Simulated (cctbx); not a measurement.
# What bonding does to the structure factors of KCoF₃

KCoF₃ (space group Pm3̄m, No. 221), a = 4.084 Å. Static structure factors of the conventional cell, from a density by PBE in GPAW (a 550 eV cutoff and 5 × 5 × 5 k-points), are set against those of free spherical atoms at the same places. The geometry is the one relaxed with PBE. The run is spin-polarised and started ferromagnetic. The right panel gives the relative changes of the structure factors for X-rays and for electrons, without the weakest reflections.

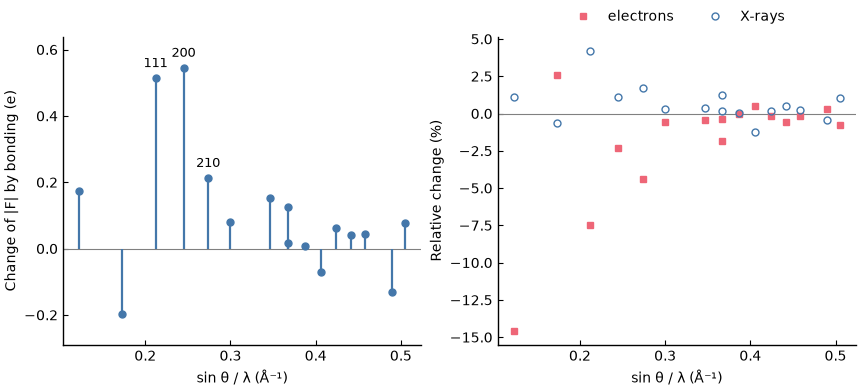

Among the reflections shown the largest change is on 200: |F| goes from 49.55 to 50.09 e, a change of +1.1 %. Past 0.35 Å⁻¹ no reflection shown changes by more than 0.16 e. Bonding rearranges the outer electrons, which are spread out and therefore scatter to small angles alone. Electrons feel the nuclei and the electrons together, and at low angles the two nearly cancel, so the same change of density weighs more: for electrons the structure factor of 100 changes by −14.6 %, for X-rays by 1.1 %.

Unless a measurement is named, the values are calculated.

Wall times in the study that this comes from, which may hold more runs than are used here (KCoF3), on shared hosts:

| program | run | level | atoms | k-mesh | cutoff | hardware | wall time |
| --- | --- | --- | --- | --- | --- | --- | --- |
| GPAW | SCF and density | PBE, spin-polarised | 5 | 5×5×5 | 550 eV | 4 MPI ranks of Intel Xeon Platinum 8581C at 2.10GHz (Emerald Rapids) | 10 s |
| cctbx | structure factors | – | – | – | – | 1 thread of Intel Xeon Platinum 8581C at 2.10GHz (Emerald Rapids) | 0.26 s |

Each time is that of one step. Some steps read the files of earlier runs, which need not all be listed here.
